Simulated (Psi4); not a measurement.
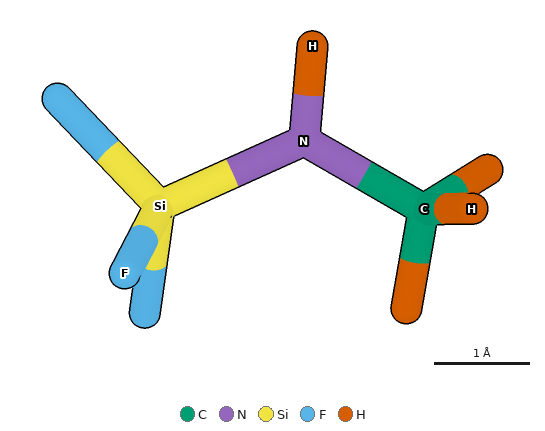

*The structure as given in the input (stick view, seen on its broad side).*

Bond lengths as drawn: C–H 1.09 Å, C–N 1.45 Å, F–Si 1.58 Å, H–N 1.01 Å and N–Si 1.67 Å.

## Run report: CH4F3NSi, single-point calculation

The run: single-point calculation of CH4F3NSi, SMILES CN[Si](F)(F)F. Method and program: r2SCAN/6-31G*, RKS (Psi4 1.11).

The geometry comes from this level: PBE0-D4/def2-TZVP.

## Output
```
Psi4 1.11 release

   => Loading Basis Set <=

    Name: 6-31G*
    Role: ORBITAL
    Keyword: BASIS

         ---------------------------------------------------------
                                   SCF
                              RKS Reference
                        1 Threads,   1525 MiB Core
         ---------------------------------------------------------

  ==> Geometry <==

    Molecular point group: c1
    Full point group: C1

    Geometry (in Angstrom), charge = 0, multiplicity = 1:

       Center              X                  Y                   Z               Mass
    ------------   -----------------  -----------------  -----------------  -----------------
         C            0.515978009843    -1.750160268746     1.668801911177    12.000000000000
         N            0.933378009843    -0.624260268746     0.854601911177    14.003074004430
         SI          -0.037621990157     0.228339731254    -0.202798088823    27.976926534650
         F           -0.834021990157    -0.746060268746    -1.152998088823    18.998403162730
         F            0.866478009843     1.193339731254    -1.058598088823    18.998403162730
         F           -1.151621990157     1.123539731254     0.470401911177    18.998403162730
         H            1.248678009843    -2.559660268746     1.621801911177     1.007825032230
         H           -0.427521990157    -2.148960268746     1.292101911177     1.007825032230
         H            0.365778009843    -1.475260268746     2.717501911177     1.007825032230
         H            1.842378009843    -0.253560268746     1.077001911177     1.007825032230

  Running in c1 symmetry.

  Rotational constants: A =      0.13090  B =      0.07261  C =      0.07010 [cm^-1]
  Rotational constants: A =   3924.30257  B =   2176.79419  C =   2101.57523 [MHz]
  Nuclear repulsion =  347.144511904922240

  Charge       = 0
  Multiplicity = 1
  Electrons    = 58
  Nalpha       = 29
  Nbeta        = 29

  ==> Algorithm <==

  SCF Algorithm Type is DF.
  DIIS enabled.
  MOM disabled.
  Fractional occupation disabled.
  Guess Type is SAD.
  Energy threshold   = 1.00e-06
  Density threshold  = 1.00e-06
  Integral threshold = 1.00e-12

  ==> Primary Basis <==

  Basis Set: 6-31G*
    Blend: 6-31G*
    Number of shells: 46
    Number of basis functions: 102
    Number of Cartesian functions: 102
    Spherical Harmonics?: false
    Max angular momentum: 2

  ==> DFT Potential <==

   => LibXC <=

    Version 7.1.2

   => Composite Functional: R2SCAN <=

    r2SCAN Meta-GGA XC Functional  (0.1021/acs.jpclett.0c02405)

    Deriv               =              1
    GGA                 =           TRUE
    Meta                =           TRUE

    Exchange Hybrid     =          FALSE
    MP2 Hybrid          =          FALSE

   => Exchange Functionals <=

    1.0000   XC_MGGA_X_R2SCAN

   => Correlation Functionals <=

    1.0000   XC_MGGA_C_R2SCAN

   => LibXC Density Thresholds  <==

    XC_MGGA_C_R2SCAN:  1.00E-15
    XC_MGGA_X_R2SCAN:  1.00E-11

   => Molecular Quadrature <=

    Radial Scheme          =       TREUTLER
    Pruning Scheme         =           NONE
    Nuclear Scheme         =       TREUTLER

    Blocking Scheme        =         OCTREE
    BS radius alpha        =              1
    Pruning alpha          =              1
    Radial Points          =             75
    Spherical Points       =            302
    Total Points           =         215236
    Total Blocks           =           1653
    Max Points             =            256
    Max Functions          =             99
    Weights Tolerance      =       1.00E-15

   => Loading Basis Set <=

    Name: (6-31G* AUX)
    Role: JKFIT
    Keyword: DF_BASIS_SCF

  ==> Integral Setup <==

  DFHelper Memory: AOs need 0.054 GiB; user supplied 0.054 GiB.
  SCF_SUBTYPE=INCORE selected. In-core MEM_DF algorithm will be used.
  Using in-core AOs.

  ==> MemDFJK: Density-Fitted J/K Matrices <==

    J tasked:                   Yes
    K tasked:                    No
    wK tasked:                   No
    Memory [MiB]:                55
    Algorithm:                 Core
    Schwarz Cutoff:           1E-12
    Mask sparsity (%):       1.4418
    Fitting Condition:        1E-10

   => Auxiliary Basis Set <=

  Basis Set: (6-31G* AUX)
    Blend: CC-PVDZ-JKFIT
    Number of shells: 192
    Number of basis functions: 635
    Number of Cartesian functions: 635
    Spherical Harmonics?: false
    Max angular momentum: 3

  Cached 50.0% of DFT collocation blocks in 0.588 [GiB].

  Minimum eigenvalue in the overlap matrix is 5.2336896504E-03.
  Reciprocal condition number of the overlap matrix is 7.8299761624E-04.
    Using symmetric orthogonalization.

  ==> Pre-Iterations <==

  SCF Guess: Superposition of Atomic Densities via on-the-fly atomic UHF (no occupation information).

   -------------------------
    Irrep   Nso     Nmo
   -------------------------
     A        102     102
   -------------------------
    Total     102     102
   -------------------------

  ==> Iterations <==

                           Total Energy        Delta E     RMS |[F,P]|

   @DF-RKS iter SAD:  -683.68482550147098   -6.83685e+02   0.00000e+00
   @DF-RKS iter   1:  -683.94291994140519   -2.58094e-01   8.96830e-03 ADIIS/DIIS
   @DF-RKS iter   2:  -683.58322190587671    3.59698e-01   1.23606e-02 ADIIS/DIIS/SHIFT
   @DF-RKS iter   3:  -684.17991936209330   -5.96697e-01   4.37570e-03 ADIIS/DIIS
   @DF-RKS iter   4:  -684.27542624850742   -9.55069e-02   8.36293e-04 ADIIS/DIIS
   @DF-RKS iter   5:  -684.27856596928848   -3.13972e-03   3.17351e-04 ADIIS/DIIS
   @DF-RKS iter   6:  -684.27884876193889   -2.82793e-04   8.27385e-05 DIIS
   @DF-RKS iter   7:  -684.27887794390995   -2.91820e-05   1.43481e-05 DIIS
   @DF-RKS iter   8:  -684.27887890782188   -9.63912e-07   2.29959e-06 DIIS
   @DF-RKS iter   9:  -684.27887892666820   -1.88463e-08   1.08401e-06 DIIS
   @DF-RKS iter  10:  -684.27887893047068   -3.80248e-09   1.95658e-07 DIIS
  Energy and wave function converged.

  ==> Post-Iterations <==

   Electrons on quadrature grid:
      Ntotal   =   58.0000136970 ; deviation = 1.370e-05

    Orbital Energies [Eh]
    ---------------------

    Doubly Occupied:

       1A    -65.936664     2A    -24.508629     3A    -24.505106
       4A    -24.501882     5A    -14.184695     6A    -10.087445
       7A     -5.294997     8A     -3.638851     9A     -3.637622
      10A     -3.635500    11A     -1.172346    12A     -1.147816
      13A     -1.141724    14A     -0.866825    15A     -0.657119
      16A     -0.535916    17A     -0.484565    18A     -0.459340
      19A     -0.455969    20A     -0.439176    21A     -0.411838
      22A     -0.402401    23A     -0.401618    24A     -0.394774
      25A     -0.378457    26A     -0.374389    27A     -0.360858
      28A     -0.351967    29A     -0.232837

    Virtual:

      30A      0.037017    31A      0.070946    32A      0.101205
      33A      0.116980    34A      0.138677    35A      0.143323
      36A      0.162560    37A      0.188939    38A      0.204391
      39A      0.296375    40A      0.307108    41A      0.346188
      42A      0.354359    43A      0.509494    44A      0.551061
      45A      0.585756    46A      0.607506    47A      0.644364
      48A      0.746802    49A      0.794379    50A      0.868274
      51A      0.888966    52A      0.901417    53A      0.926513
      54A      0.944311    55A      0.962310    56A      1.010598
      57A      1.018331    58A      1.091571    59A      1.174145
      60A      1.180630    61A      1.224797    62A      1.238861
      63A      1.248628    64A      1.262319    65A      1.356410
      66A      1.393127    67A      1.399223    68A      1.447240
      69A      1.465372    70A      1.582504    71A      1.622911
      72A      1.694085    73A      1.760678    74A      1.774158
      75A      1.805853    76A      1.811284    77A      1.814164
      78A      1.822685    79A      1.829338    80A      1.843730
      81A      1.873915    82A      1.921154    83A      1.969010
      84A      2.010338    85A      2.114241    86A      2.198728
      87A      2.216265    88A      2.249196    89A      2.287410
      90A      2.352446    91A      2.390783    92A      2.521697
      93A      2.714969    94A      2.871236    95A      2.984309
      96A      3.061116    97A      3.118579    98A      3.857191
      99A      4.205184   100A      4.265387   101A      4.348334
     102A      4.562428

    Final Occupation by Irrep:
              A
    DOCC [    29 ]
    NA   [    29 ]
    NB   [    29 ]

  @DF-RKS Final Energy:  -684.27887893047068

   => Energetics <=

    Nuclear Repulsion Energy =            347.1445119049222399
    One-Electron Energy =               -1639.0357636929261389
    Two-Electron Energy =                 673.8250551021831143
    DFT Exchange-Correlation Energy =     -66.2126822446498693
    Empirical Dispersion Energy =           0.0000000000000000
    VV10 Nonlocal Energy =                  0.0000000000000000
    Total Energy =                       -684.2788789304706825

Computation Completed

Properties will be evaluated at   0.000000,   0.000000,   0.000000 [a0]

Properties computed using the SCF density matrix

 Multipole Moments:

 ------------------------------------------------------------------------------------
     Multipole            Electronic (a.u.)      Nuclear  (a.u.)        Total (a.u.)
 ------------------------------------------------------------------------------------

 L = 1.  Multiply by 2.5417464519 to convert [e a0] to [Debye]
 Dipole X            :         -3.2691049            3.8921264            0.6230214
 Dipole Y            :          6.9782271           -7.5099523           -0.5317252
 Dipole Z            :         -7.1310758            7.9245870            0.7935112
 Magnitude           :                                                    1.1404154

 ------------------------------------------------------------------------------------

	total time  =         20 seconds =       0.33 minutes

    Psi4 run time: 0:00:20.61
```

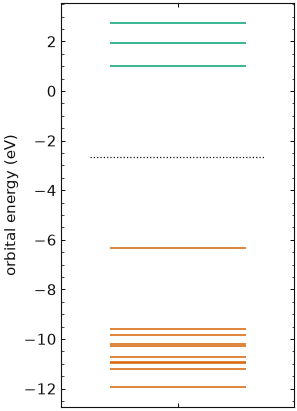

*Orbital energies near the frontier; the dotted line parts filled from empty levels, and levels within 0.02 eV of each other stand side by side.*

Highest filled −6.34 eV, lowest empty 1.01 eV, 7.35 eV apart.

The run was set up as follows.

## The input (ch4f3nsi.in)
```
memory 1600 MB

molecule molecule1 {
  0 1
  C      0.192100    -1.054000     0.940300
  N      0.609500     0.071900     0.126100
  Si    -0.361500     0.924500    -0.931300
  F     -1.157900    -0.049900    -1.881500
  F      0.542600     1.889500    -1.787100
  F     -1.475500     1.819700    -0.258100
  H      0.924800    -1.863500     0.893300
  H     -0.751400    -1.452800     0.563600
  H      0.041900    -0.779100     1.989000
  H      1.518500     0.442600     0.348500
  symmetry c1
}

set basis 6-31G*
set reference rks
set scf_type df
set level_shift 0.5

E, wfn = energy('r2scan', return_wfn=True)
```

Run as:
```bash
psi4 ch4f3nsi.in ch4f3nsi.out -n 1
```

## Summary

```json
{"quantity": "outcome", "value": "converged"}
{"quantity": "total energy", "value": "−684.278879 hartree"}
{"quantity": "basis functions", "value": "102"}
{"quantity": "HOMO", "value": "−6.34 eV"}
{"quantity": "LUMO", "value": "1.01 eV"}
{"quantity": "dipole moment", "value": "2.90 D"}
{"quantity": "hardware", "value": "1 thread of Intel Xeon @ 3.00GHz (Skylake/Cascade Lake), 12 GiB of memory available, shared host"}
{"quantity": "wall time", "value": "22 s"}
{"quantity": "peak memory", "value": "0.87 GiB"}
```
